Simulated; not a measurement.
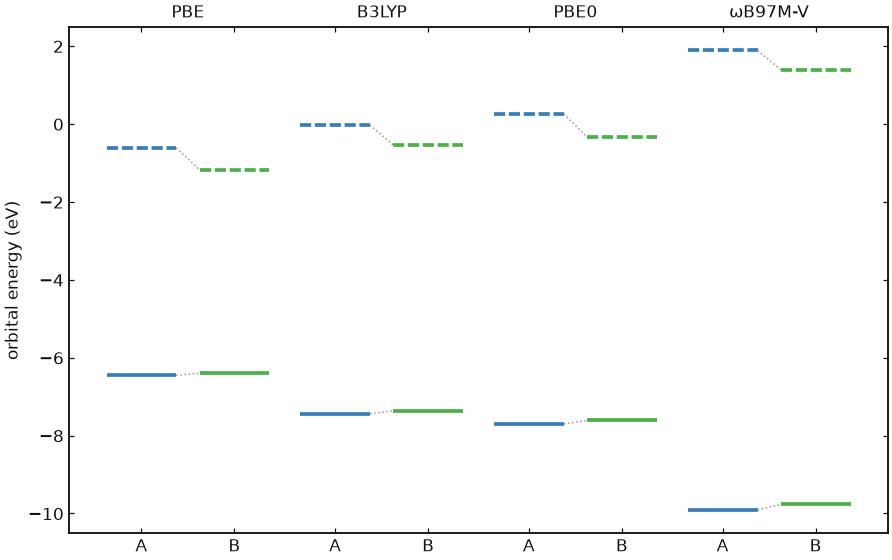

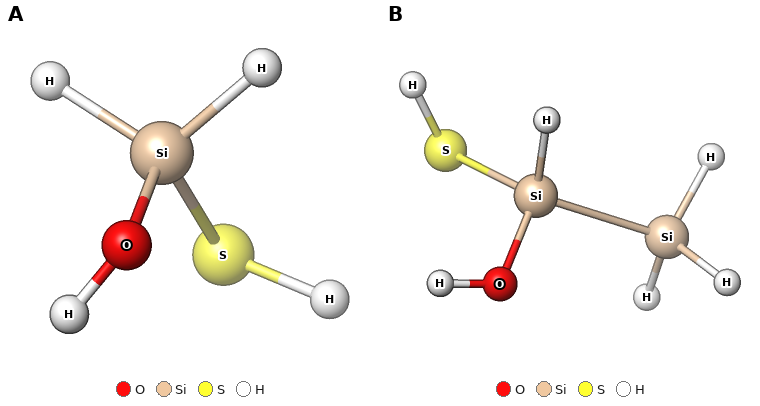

One change: A, SiH₄SO (SMILES O[SiH2]S), becomes B, Si₂H₆SO (SMILES O[Si@@H]([SiH3])S). H on Si is replaced by SiH₃. HOMO (solid) and LUMO (dashed) computed in def2-TZVPP at PBE0-D4/def2-TZVP geometries, both minima by their frequencies, gas phase. Empty levels above zero depend strongly on the basis.

### What does the change do to HOMO and LUMO?

PBE: the HOMO rises by 0.05 eV, the LUMO falls by 0.56 eV, and the separation goes from 5.84 to 5.23 eV. B3LYP: the HOMO rises by 0.08 eV, the LUMO falls by 0.52 eV, and the separation goes from 7.42 to 6.82 eV. PBE0: the HOMO rises by 0.09 eV, the LUMO falls by 0.59 eV, and the separation goes from 7.96 to 7.28 eV. ωB97M-V: the HOMO rises by 0.14 eV, the LUMO falls by 0.50 eV, and the separation goes from 11.80 to 11.16 eV.

### Do the functionals agree on the effect?

They agree on the direction for both levels; the HOMO shift lies between 0.05 and 0.14 eV and the LUMO shift between −0.59 and −0.50 eV, while the separations themselves differ by up to 6.0 eV between functionals.
